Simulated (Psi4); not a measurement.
Run report: C₂HS, property calculation

The run: property calculation of C₂HS, multiplicity 2, SMILES [CH]=C=S. Method and program: wB97X-D/def2-SVP, UKS (Psi4 1.11).

The geometry comes from this level: GFN2-xTB.

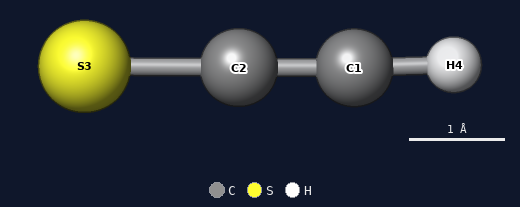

Fig. 1: The structure (ball-and-stick view, seen on its broad side; atoms are numbered from 1 in the order of the input).

Input (c2hs.py)
```python
import psi4

psi4.set_memory('1600 MB')
psi4.set_num_threads(1)
psi4.core.set_output_file('psi4.out', False)

geom = psi4.geometry("""
0 2
C     -0.62863629     1.10749289    -0.63604402
C      0.38359551    -0.69946323     0.36507619
S      1.72382707    -3.11065928     1.72254205
H     -1.47876738     2.70264851    -1.45157423
units au
symmetry c1
""")

psi4.set_options({
    'basis': 'def2-SVP',
    'reference': 'uks',
    'puream': True,
    'scf_type': 'pk',
    'dft_radial_points': 99,
    'dft_spherical_points': 590,
    'maxiter': 150,
})

E, wfn = psi4.energy("wb97x-d", return_wfn=True)
psi4.oeprop(wfn, "DIPOLE", "QUADRUPOLE", "MULLIKEN_CHARGES", "LOWDIN_CHARGES", title="WB97X-D")
print(f'total energy {E:.8f} hartree = {E * 27.211386:.5f} eV')
```

Command:
```bash
python c2hs.py
```

The program's output
```
=> Loading Basis Set <=

    Name: DEF2-SVP
    Role: ORBITAL
    Keyword: BASIS

   => WB97X-D: Empirical Dispersion <=

    Chai and Head-Gordon Dispersion Correction

        s6 =       1.000000

         ---------------------------------------------------------
                                   SCF
                              UKS Reference
                        1 Threads,   1525 MiB Core
         ---------------------------------------------------------

  ==> Geometry <==

    Molecular point group: c1
    Full point group: C1

    Geometry (in Bohr), charge = 0, multiplicity = 2:

       Center              X                  Y                   Z               Mass
    ------------   -----------------  -----------------  -----------------  -----------------
         C           -1.518134113025     2.719185316128    -1.519841527032    12.000000000000
         C           -0.505902313025     0.912229196128    -0.518721317032    12.000000000000
         S            0.834329246975    -1.498966853872     0.838744542968    31.972071174400
         H           -2.368265203025     4.314340936128    -2.335371737032     1.007825032230

  Running in c1 symmetry.

  Rotational constants: A =  10789.81615  B =      0.19617  C =      0.19616 [cm^-1]
  Rotational constants: A = 323470550.52176  B =   5880.95591  C =   5880.86672 [MHz]
  Nuclear repulsion =   71.335602648871827

  Charge       = 0
  Multiplicity = 2
  Electrons    = 29
  Nalpha       = 15
  Nbeta        = 14

  ==> Algorithm <==

  SCF Algorithm Type is PK.
  DIIS enabled.
  MOM disabled.
  Fractional occupation disabled.
  Guess Type is SAD.
  Energy threshold   = 1.00e-06
  Density threshold  = 1.00e-06
  Integral threshold = 1.00e-12

  ==> Primary Basis <==

  Basis Set: DEF2-SVP
    Blend: DEF2-SVP
    Number of shells: 23
    Number of basis functions: 51
    Number of Cartesian functions: 54
    Spherical Harmonics?: true
    Max angular momentum: 2

  ==> DFT Potential <==

   => LibXC <=

    Version 7.1.2

   => Composite Functional: WB97X-D <=

    wB97X-D Hyb-GGA Exchange-Correlation Functional

    Deriv               =              1
    GGA                 =           TRUE
    Meta                =          FALSE

    Exchange Hybrid     =           TRUE
    MP2 Hybrid          =          FALSE

   => Exchange-Correlation Functionals <=

    1.0000   wB97X-D range-separated functional

   => Exact (HF) Exchange <=

    0.7780            HF,LR [omega = 0.2000]
    0.2220               HF

   => LibXC Density Thresholds  <==

    XC_HYB_GGA_XC_WB97X_D:  1.00E-14

   => Molecular Quadrature <=

    Radial Scheme          =       TREUTLER
    Pruning Scheme         =           NONE
    Nuclear Scheme         =       TREUTLER

    Blocking Scheme        =         OCTREE
    BS radius alpha        =              1
    Pruning alpha          =              1
    Radial Points          =             99
    Spherical Points       =            590
    Total Points           =         218495
    Total Blocks           =           1659
    Max Points             =            256
    Max Functions          =             50
    Weights Tolerance      =       1.00E-15

  ==> Integral Setup <==

  Using in-core PK algorithm.
   Calculation information:
      Number of atoms:                   4
      Number of AO shells:              23
      Number of primitives:             47
      Number of atomic orbitals:        54
      Number of basis functions:        51

      Integral cutoff                 1.00e-12
      Number of threads:                 1

  Performing in-core PK
  Using 2639403 doubles for integral storage.
  We computed 35928 shell quartets total.
  Whereas there are 38226 unique shell quartets.

  Computing range-separated integrals for PK
  We computed 35928 wK shell quartets total.
  Whereas there are 38226 wK unique shell quartets.

  ==> DiskJK: Disk-Based J/K Matrices <==

    J tasked:                  Yes
    K tasked:                  Yes
    wK tasked:                 Yes
    Omega:               2.000E-01
    Memory [MiB]:              862
    Schwarz Cutoff:          1E-12

  Cached 100.0% of DFT collocation blocks in 0.275 [GiB].

  Minimum eigenvalue in the overlap matrix is 9.4831727532E-04.
  Reciprocal condition number of the overlap matrix is 2.3543707784E-04.
    Using symmetric orthogonalization.

  ==> Pre-Iterations <==

  SCF Guess: Superposition of Atomic Densities via on-the-fly atomic UHF (no occupation information).

   -------------------------
    Irrep   Nso     Nmo
   -------------------------
     A         51      51
   -------------------------
    Total      51      51
   -------------------------

  ==> Iterations <==

                        Total Energy        Delta E     RMS |[F,P]|

   @UKS iter SAD:  -474.08889602124776   -4.74089e+02   0.00000e+00
   @UKS iter   1:  -474.57490746487298   -4.86011e-01   8.09068e-03 ADIIS/DIIS
   @UKS iter   2:  -474.56890755611482    5.99991e-03   8.32039e-03 ADIIS/DIIS
   @UKS iter   3:  -474.67654852011617   -1.07641e-01   1.10057e-03 ADIIS/DIIS
   @UKS iter   4:  -474.67855049263301   -2.00197e-03   5.20970e-04 ADIIS/DIIS
   @UKS iter   5:  -474.67902827336684   -4.77781e-04   2.54821e-04 ADIIS/DIIS
   @UKS iter   6:  -474.67919618247902   -1.67909e-04   7.15846e-05 DIIS
   @UKS iter   7:  -474.67924355577605   -4.73733e-05   2.58298e-05 DIIS
   @UKS iter   8:  -474.67924987875961   -6.32298e-06   1.17237e-05 DIIS
   @UKS iter   9:  -474.67925151755253   -1.63879e-06   5.62932e-06 DIIS
   @UKS iter  10:  -474.67925192175755   -4.04205e-07   1.90516e-06 DIIS
   @UKS iter  11:  -474.67925196501432   -4.32568e-08   4.76058e-07 DIIS
  Energy and wave function converged.

  ==> Post-Iterations <==

   Electrons on quadrature grid:
      Nalpha   =   15.0000000181 ; deviation = 1.808e-08
      Nbeta    =   14.0000000168 ; deviation = 1.684e-08
      Ntotal   =   29.0000000349 ; deviation = 3.491e-08

   @Spin Contamination Metric:   2.151412527E-02
   @S^2 Expected:                7.500000000E-01
   @S^2 Observed:                7.715141253E-01
   @S   Expected:                5.000000000E-01
   @S   Observed:                5.000000000E-01

    Orbital Energies [Eh]
    ---------------------

    Alpha Occupied:

       1A    -89.043141     2A    -10.352597     3A    -10.337594
       4A     -8.094001     5A     -6.051176     6A     -6.046304
       7A     -6.037430     8A     -0.921170     9A     -0.832831
      10A     -0.648766    11A     -0.532824    12A     -0.467170
      13A     -0.449317    14A     -0.352162    15A     -0.324128

    Alpha Virtual:

      16A      0.090899    17A      0.102918    18A      0.155275
      19A      0.191731    20A      0.295326    21A      0.328467
      22A      0.530070    23A      0.537623    24A      0.546804
      25A      0.667764    26A      0.678429    27A      0.702784
      28A      0.707491    29A      0.721144    30A      0.721537
      31A      0.729568    32A      0.826977    33A      0.864831
      34A      0.885224    35A      0.938025    36A      0.982269
      37A      1.291633    38A      1.349570    39A      1.417562
      40A      1.432707    41A      1.580060    42A      1.580214
      43A      1.901327    44A      1.909797    45A      1.969824
      46A      1.969968    47A      2.166802    48A      2.781393
      49A      2.788007    50A      2.825181    51A      3.776694

    Beta Occupied:

       1A    -89.039303     2A    -10.354436     3A    -10.332161
       4A     -8.090135     5A     -6.043756     6A     -6.038339
       7A     -6.034669     8A     -0.908510     9A     -0.806967
      10A     -0.639964    11A     -0.520075    12A     -0.445933
      13A     -0.425198    14A     -0.312459

    Beta Virtual:

      15A     -0.099576    16A      0.105568    17A      0.122823
      18A      0.161752    19A      0.199153    20A      0.299193
      21A      0.330493    22A      0.536819    23A      0.549561
      24A      0.552369    25A      0.680474    26A      0.683449
      27A      0.710298    28A      0.735734    29A      0.736875
      30A      0.757886    31A      0.762059    32A      0.830502
      33A      0.888921    34A      0.889806    35A      0.943346
      36A      0.985813    37A      1.294297    38A      1.359482
      39A      1.429491    40A      1.434760    41A      1.594593
      42A      1.595869    43A      1.908657    44A      1.910012
      45A      1.984310    46A      1.985844    47A      2.172798
      48A      2.791562    49A      2.797232    50A      2.828065
      51A      3.785637

    Final Occupation by Irrep:
              A
    DOCC [    14 ]
    SOCC [     1 ]
    NA   [    15 ]
    NB   [    14 ]

  @UKS Final Energy:  -474.67925196501432

   => Energetics <=

    Nuclear Repulsion Energy =             71.3356026488718271
    One-Electron Energy =                -793.4380481733890065
    Two-Electron Energy =                 273.8241489559389379
    DFT Exchange-Correlation Energy =     -26.4006641102880941
    Empirical Dispersion Energy =          -0.0002912861479583
    VV10 Nonlocal Energy =                  0.0000000000000000
    Total Energy =                       -474.6792519650143163

  UHF NO Occupations:
  HONO-2 :   13  A 1.9994238
  HONO-1 :   14  A 1.9906786
  HONO-0 :   15  A 1.0000000
  LUNO+0 :   16  A 0.0093214
  LUNO+1 :   17  A 0.0005762
  LUNO+2 :   18  A 0.0005215
  LUNO+3 :   19  A 0.0002571

Computation Completed

Properties will be evaluated at   0.000000,   0.000000,   0.000000 [a0]

Properties computed using the SCF density matrix

 Multipole Moments:

 ------------------------------------------------------------------------------------
     Multipole            Electronic (a.u.)      Nuclear  (a.u.)        Total (a.u.)
 ------------------------------------------------------------------------------------

 L = 1.  Multiply by 2.5417464519 to convert [e a0] to [Debye]
 Dipole X            :          0.9309441           -1.1632158           -0.2322717
 Dipole Y            :         -1.6826806            2.1193583            0.4366778
 Dipole Z            :          0.9224011           -1.1468361           -0.2244350
 Magnitude           :                                                    0.5431470

 ------------------------------------------------------------------------------------

	total time  =         10 seconds =       0.17 minutes

Properties will be evaluated at   0.000000,   0.000000,   0.000000 [a0]

Properties computed using the WB97X-D density matrix

 Multipole Moments:

 ------------------------------------------------------------------------------------
     Multipole            Electronic (a.u.)      Nuclear  (a.u.)        Total (a.u.)
 ------------------------------------------------------------------------------------

 L = 1.  Multiply by 2.5417464519 to convert [e a0] to [Debye]
 Dipole X            :          0.9309441           -1.1632158           -0.2322717
 Dipole Y            :         -1.6826806            2.1193583            0.4366778
 Dipole Z            :          0.9224011           -1.1468361           -0.2244350
 Magnitude           :                                                    0.5431470

 L = 2.  Multiply by 1.3450342976 to convert [e a0^2] to [Debye ang]
 Quadrupole XX       :        -49.2973899           32.1103748          -17.1870152
 Quadrupole XY       :         55.7984852          -57.7651348           -1.9666496
 Quadrupole XZ       :        -31.8528268           32.1458788            0.2930519
 Quadrupole YY       :       -119.4406050          103.9207491          -15.5198559
 Quadrupole YZ       :         55.6870155          -57.8271351           -2.1401196
 Quadrupole ZZ       :        -49.7790914           32.1837801          -17.5953112
 Traceless XX        :         23.5416388          -23.9612599           -0.4196211
 Traceless YY        :        -46.6015763           47.8491145            1.2475382
 Traceless ZZ        :         23.0599374          -23.8878545           -0.8279171

 ------------------------------------------------------------------------------------
  Mulliken Charges: (a.u.)
   Center  Symbol    Alpha    Beta     Spin     Total
       1     C     3.42167  2.93115  0.49052 -0.35283
       2     C     2.76121  2.95256 -0.19135  0.28623
       3     S     8.35428  7.63325  0.72103  0.01247
       4     H     0.46284  0.48303 -0.02020  0.05413

   Total alpha = 15.00000, Total beta = 14.00000, Total charge = -0.00000

  Lowdin Charges: (a.u.)
   Center  Symbol    Alpha    Beta     Spin     Total
       1     C     3.22451  2.80250  0.42200 -0.02701
       2     C     3.05317  3.15942 -0.10625 -0.21259
       3     S     8.24465  7.55868  0.68597  0.19667
       4     H     0.47768  0.47939 -0.00171  0.04293

  Total alpha = 15.00000, Total beta = 14.00000, Total charge = -0.00000
```

Standard output
```
total energy -474.67925197 hartree = -12916.68035 eV
```

Results in brief

```csv
quantity,value
outcome,converged
total energy,−474.679252 hartree
dispersion energy,−0.000291 hartree
basis functions,51
⟨S²⟩,0.772
dipole moment,1.38 D
hardware,"1 thread of Intel Xeon @ 2.50GHz (Skylake/Cascade Lake), 16 GiB of memory available, shared host"
wall time,13 s
peak memory,0.51 GiB
```
